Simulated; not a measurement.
# HfO3: single-point calculation

System: HfO3 (4 atoms in the cell).
Method: DFT, PBE, dispersion d3bj, plane waves, PAW, no spin polarisation.

The structure was made by swapping elements on the sites of another compound; it need not be a known phase.

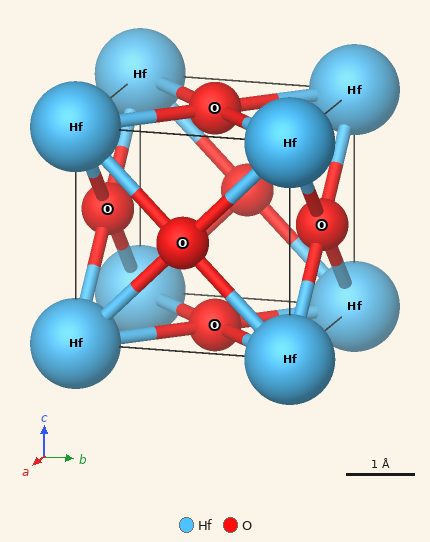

The structure (ball-and-stick view of the cell of the calculation, seen slightly off an axis).

Input:
```yaml
crystal:
  lattice:
    - [3.3236241575, 0.0, 0.0]
    - [0.0, 3.3236241575, 0.0]
    - [0.0, 0.0, 3.3236241575]
  atoms:
    - { symbol: Hf, position: [0.0, 0.0, 0.0] }
    - { symbol: O, position: [0.0, 0.5, 0.5] }
    - { symbol: O, position: [0.5, 0.0, 0.5] }
    - { symbol: O, position: [0.5, 0.5, 0.0] }
basis:
  ecutwfc: 420
kpoints:
  mp_grid: { grid: [14, 14, 14] }
hamiltonian:
  xc: pbe
  dispersion: d3bj
scf:
  occupations: { method: gaussian, width: 0.1 }
  n_extra_bands: 4
output:
  forces: true
  eigenvalues: true
  stress: true
```

Machine: 1 thread of Arm Neoverse V1, 24 GiB of memory available, shared host.

Launched with:
```bash
dft run input.yaml --threads 1 --pin off --max-ram 2560MiB --backend cpu --events-out ev --progress --plain --runs-dir out
```

Output:
```
scf.n_extra_bands = 4 over 22 filled bands (N_el = 44.0): the run solves 26 bands
Engine: dft, aarch64-unknown-linux-gnu
Pseudopotentials: kind: paw
Pseudopotential: Hf, paw, valence charge 26, recommended cutoff 420 eV (normal), Hf.paw
Pseudopotential: O, paw, valence charge 6, recommended cutoff 420 eV (normal), O.paw
Functional definition: PBE
  parameter kappa = 0.804
  parameter beta = 0.06672455060314922
  exchange = pbe_x(kappa = kappa, mu = beta*pi^2/3)
  correlation = pbe_c(beta = beta)
Crystal: 4 atoms, lattice volume = 36.714 Å³
Basis set: ecut = 420 eV, 739 PW (Γ), exchange–correlation on 48×48×48 points (8 copies of the dense FFT grid, shifted against one another)
Bands: 26, of which v1, the nominal top of the filled ones, is band 22 counted from 1 (21 counted from 0)
Symmetry: 48 space group operations
Space group: Pm-3m (ITA 221), of the structure as read, at distance tolerance 3.3e-5 Å
k-points: 120 of 2744
Non-local potential: Hf, projectors of the file, l = 0: 3, l = 1: 2, l = 2: 2, l = 3: 3
Non-local potential: O, projectors of the file, l = 0: 2, l = 1: 2, l = 2: 1
PAW form: soft (Blöchl's): semilocal exchange-correlation on the pseudo side does not see the compensation charge
PAW one-centre angular grid: Hf, 590 points (default); XC on 64 Gauss nodes
PAW one-centre angular grid: O, 110 points (default); XC on 64 Gauss nodes
Initial density: superposition of atomic densities (neutral atoms: chi_scale 0, normalization atom), corrected by the library's trained network
Initial wavefunctions: pseudopotential atomic-orbital guess
Functional: x = pbe(κ = 0.804, μ = 0.2195149727645171), c = pbe(β = 0.06672455060314922)
SCF iter   1: F=—  HF=-17422.988054 eV  |F-HF|=—  |Δ(HF+E_count)|=         —  Δρ=1.01e-2  dr2=1.05e-2  ethr=1.77e-3  ⟨swp⟩=4.6  Hψ=10922  notcnv=0
preconditioner: auto → Kerker (q_TF=auto, 2.812 Å⁻¹)  [metal: Δε(μ)=0.017 eV  Ē_g=16.030 eV  σ=0.100 eV  W_gap=0.10  n_scr=18 (ndim 8)  ℏωp=39.7 eV  f_vac=0.000  D(μ)=3.10/eV (n_scr^D=32)]
SCF iter   2: F=—  HF=-17422.986878 eV  |F-HF|=—  |Δ(HF+E_count)|=   1.18e-3  Δρ=5.40e-3  dr2=4.38e-3  ethr=2.39e-5  ⟨swp⟩=1.9  Hψ=4494  notcnv=0
SCF iter   3: F=—  HF=-17422.985680 eV  |F-HF|=—  |Δ(HF+E_count)|=   1.20e-3  Δρ=7.08e-4  dr2=2.92e-4  ethr=9.95e-6  ⟨swp⟩=2.0  Hψ=4790  notcnv=0  defer=2
SCF iter   4: F=—  HF=-17422.985656 eV  |F-HF|=—  |Δ(HF+E_count)|=   2.36e-5  Δρ=3.72e-4  dr2=5.79e-5  ethr=6.63e-7  ⟨swp⟩=2.0  Hψ=5482  notcnv=0  defer=2
SCF iter   5: F=—  HF=-17422.985481 eV  |F-HF|=—  |Δ(HF+E_count)|=   1.75e-4  Δρ=1.61e-4  dr2=1.37e-5  ethr=1.32e-7  ⟨swp⟩=2.0  Hψ=4826  notcnv=0  defer=2
SCF iter   6: F=—  HF=-17422.985481 eV  |F-HF|=—  |Δ(HF+E_count)|=   3.92e-7  Δρ=6.75e-5  dr2=9.72e-7  ethr=3.11e-8  ⟨swp⟩=2.0  Hψ=5563  notcnv=0  defer=2
SCF iter   7: F=-17422.985482 eV  HF=-17422.985482 eV  |F-HF|=3.38e-8  |Δ(HF+E_count)|=   1.62e-6  Δρ=1.53e-5  dr2=8.89e-8  ethr=2.27e-10  ⟨swp⟩=3.3  Hψ=14200  notcnv=0
SCF 1 converged in 7 iterations: F = -17422.985482 eV  dr2 = 8.89e-8
  greatest PAW one-centre occupation: 0.999 electrons in one spin orbital (limit 2), on the Hf atom at site 0 (counted from 0), in its partial waves of l = 3
SCF converged after 7 iterations
Free energy (F): -17422.985482 eV
Harris-Foulkes:  -17422.985482 eV  (|F-HF|=3.38e-8)
Internal energy: -17422.970025 eV  (E = F + TS)
E sigma→0 (E₀):  -17422.977753 eV
Entropy (-TS):   -0.015458 eV (-3.864 meV/atom)
Fermi energy:    16.588643 eV
--- Per-component energies (eV) ---
  E_band       = 86.068389
  E_kinetic    = 936.610198
  E_local      = -5612.030270  (includes V_loc(G=0)·N_el)
  E_nonlocal   = -1098.911158
  E_hartree    = 2539.450447
  E_xc         = -518.348112
  E_vxc        = -544.944834  (∫ρ·V_xc dr)
  E_paw        = -7396.458108  (= ΣΔE_a)
  E_vpaw       = 1326.420140  (= ΣTr[D̂ρ^β])
  E_aug_tail   = 0.007185  (compensation charges beyond the density's cutoff)
  E_ewald      = -6272.409020
  E_disp       = -0.881188  (pairwise vdW)
  E_smearing   = -0.015458  (= −TS)
  E_closure    = -0.000000  (closes the sum)
  Σ components = -17422.985482   (vs F -17422.985482, Δ=0.00e0)
--- Forces (eV/Å), atoms counted from 1 ---
  atom   1  Hf    -0.00000000     0.00000000     0.00000000
  atom   2  O      0.00000000    -0.00000000     0.00000000
  atom   3  O     -0.00000000    -0.00000000     0.00000000
  atom   4  O      0.00000000     0.00000000     0.00000000
  max |Σ_I F_I| component: 1.18e-29 eV/Å
--- Stress (GPa, compression-positive) ---
       -3.881577      -0.000000       0.000000
        0.000000      -3.881577       0.000000
        0.000000       0.000000      -3.881577
  P = ⅓ Tr σ = -3.8816 GPa (-38.816 kbar)
--- Band table (eV; the first three rows and the last of 120) ---
  k-point 0: bands = ["-45.7855", "-14.2590", "-14.2590", "-14.2590", "-3.8777", "0.1097", "0.1097", "4.2781", "4.2781", "4.2781", "4.3038", "4.3038", "4.3038", "4.3365", "11.5319", "11.5319", "11.5319", "14.5449", "14.5449", "14.5449", "16.9455", "16.9455", "16.9455", "18.0120", "18.0120", "20.3976"]
  k-point 1: bands = ["-45.7849", "-14.2796", "-14.2571", "-14.2571", "-3.8213", "0.0678", "0.1193", "4.2792", "4.2792", "4.2838", "4.3030", "4.3047", "4.3047", "4.3363", "11.5211", "11.5211", "11.5403", "14.2888", "14.4555", "14.4555", "16.8117", "16.9080", "16.9080", "18.1300", "18.3155", "20.4114"]
  k-point 2: bands = ["-45.7833", "-14.3367", "-14.2518", "-14.2518", "-3.6570", "-0.0580", "0.1462", "4.2821", "4.2821", "4.3004", "4.3010", "4.3075", "4.3075", "4.3356", "11.4840", "11.4840", "11.5731", "13.7158", "14.2442", "14.2442", "16.4682", "16.8012", "16.8012", "18.4577", "19.0249", "20.4503"]
  k-point 119: bands = ["-45.7521", "-14.4834", "-14.4834", "-14.4834", "-1.2009", "-1.2009", "-1.2009", "4.2942", "4.3062", "4.3062", "4.3062", "4.3131", "4.3131", "4.3131", "9.8880", "11.1051", "11.1051", "11.1051", "16.4773", "16.4773", "16.4773", "17.1968", "17.1968", "21.2278", "21.2278", "21.2278"]
```

Results in brief:

| quantity | value |
| --- | --- |
| outcome | converged |
| space group (tolerance 0.01 Å) | Pm-3m (221) |
| electrons treated | 44 |
| free energy | −17422.9855 eV |
| Fermi energy | 16.589 eV |
| gap on the k-point mesh | none (metallic) |
| pressure | −3.88 GPa |
| largest force (length of the vector) | under 0.001 eV/Å |
| wall time | 5.7 s |
| peak memory | 0.36 GiB |

Remarks:

Settings chosen away from the usual ones: scf.n_extra_bands set to 4; hamiltonian.dispersion set to d3bj. Spin–orbit coupling is left out, which matters for Hf.
